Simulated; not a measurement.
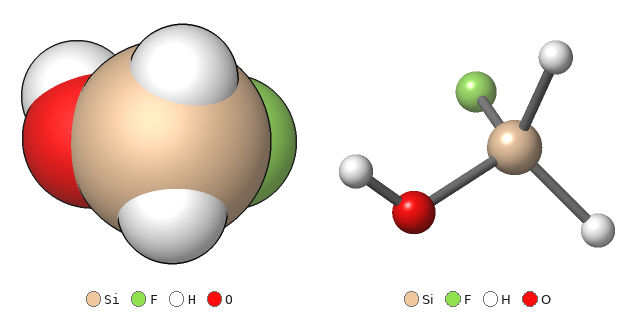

The same structure drawn twice, from different directions.

Describe the molecule.

Formula FH₃OSi. This geometry has C1 symmetry. Coordination: 1 Si tetrahedral; 1 O bent.

The parts below concern this one geometry. Atoms keep their numbers from picture to picture. Computed geometry: PBE0-D4/def2-TZVP optimisation.

### Shape

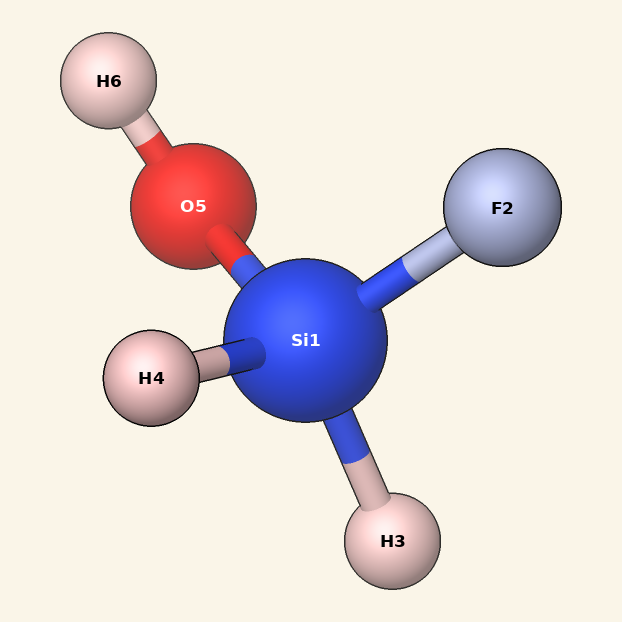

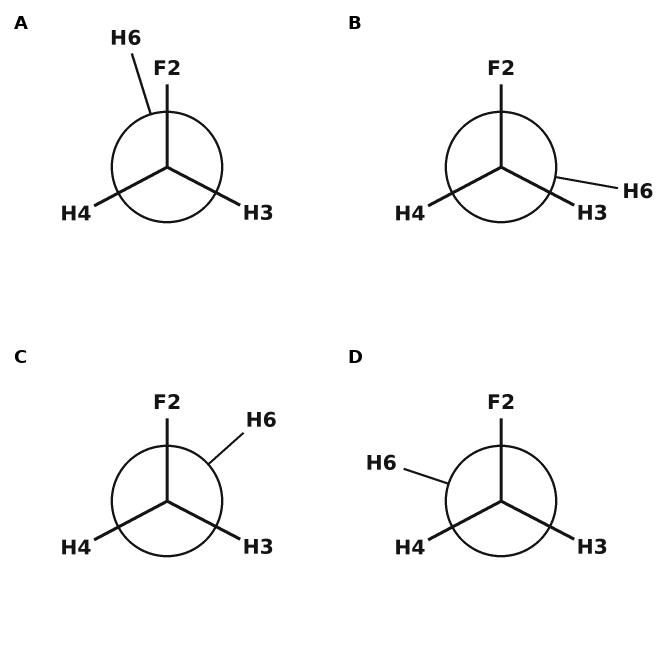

Atoms fade into the background with distance from the viewer. Bonds that would overlap in a projection are set slightly apart.

Which Newman projection shows the view along Si1–O5, with Si1 in front?

Answer. D. The torsion angle F2–Si1–O5–H6 is −72°, synclinal (gauche).

### Dipole moment

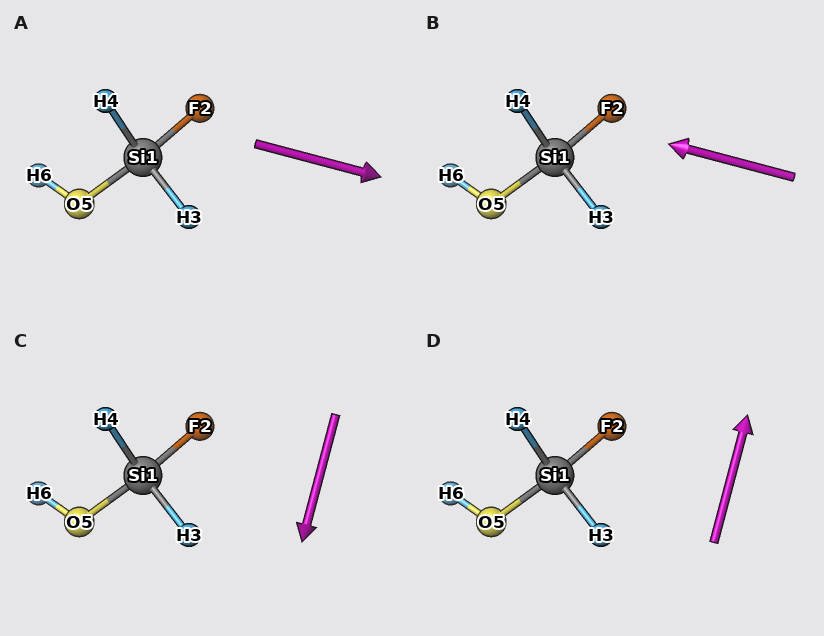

The same molecule four times, each with an arrow. Properties computed with RKS PBE0-D4/def2-TZVP.

Which arrow points along the dipole moment, from the negative to the positive end?

Answer. B. The dipole moment is 1.63 D; it points from the side of F2, H3 to the side of H6 (the outermost atoms at the two ends).

### Electronic properties

Level of theory: RKS PBE0-D4/def2-TZVPP.

Predict the main results.

- HOMO energy (Kohn–Sham orbital): −9.32 eV
- LUMO energy (Kohn–Sham orbital): 0.37 eV
- HOMO–LUMO gap: 9.69 eV

### Vibrations

Harmonic vibrations computed with RKS PBE0-D4/def2-TZVP at a stationary point of the same level.

How many vibrational modes are there, and where do they lie?

Answer. 12 modes: 242, 334, 646, 759, 833, 874, 916, 968, 987, 2243, 2289, 3929 cm⁻¹.

Wall-clock times with 6 atoms in the input: PBE0-D4/def2-TZVPP, 1.2 s; PBE0-D4/def2-TZVP relaxation, 6 s; PBE0-D4/def2-TZVP vibrational analysis, 31 s. They ran on 2 threads (processor not recorded). Each time covers all that its run computed. The program was a development build.
